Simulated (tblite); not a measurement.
```xyz
15
charge 0, multiplicity 1
C    -2.5225    1.6009   -1.2423
C    -1.7113    0.6873   -0.8381
C    -0.8821   -0.2478   -0.4217
C     0.3718    0.0740    0.1555
C     1.4421    0.3344    0.6515
Si    3.0673    0.7309    1.4284
C    -1.2509   -1.6804   -0.5444
O    -2.2781   -2.0925   -1.0201
O    -0.3000   -2.4899   -0.0579
H    -3.2670    2.0290   -0.5898
H    -2.4981    1.9765   -2.2530
H     3.0487    0.2335    2.8064
H     4.1244    0.0790    0.6520
H     3.2259    2.1876    1.4042
H    -0.5746   -3.4148   -0.1526
```

Describe the molecule in this file.

It has 15 atoms: 6 carbon, 6 hydrogen, 2 oxygen and 1 silicon (C6H6O2Si). Its SMILES string is `C=C=C(C#C[SiH3])C(=O)O`. It has no ring. Among its groups: carboxylic acid, alkyne, Si–H bond. Coordination: 3 C trigonal planar; 3 C linear; 1 Si tetrahedral; 1 O bent.

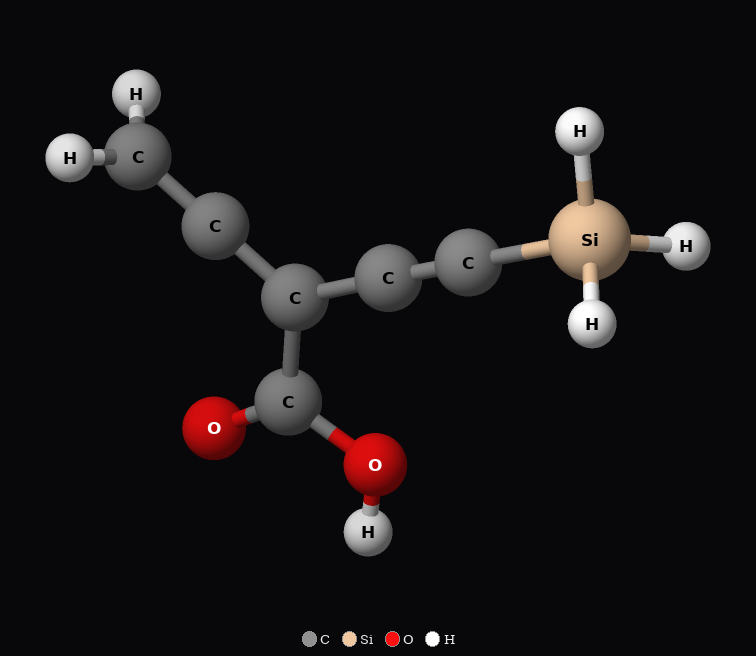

Simulated data, not a measurement (program: tblite).

Time and hardware: the GFN2-xTB harmonic vibrations run behind this (15 atoms in its input) took 0.92 s (wall time) on one thread of Arm Neoverse N1, with a peak memory of 0.18 GiB. The host was shared with other jobs.
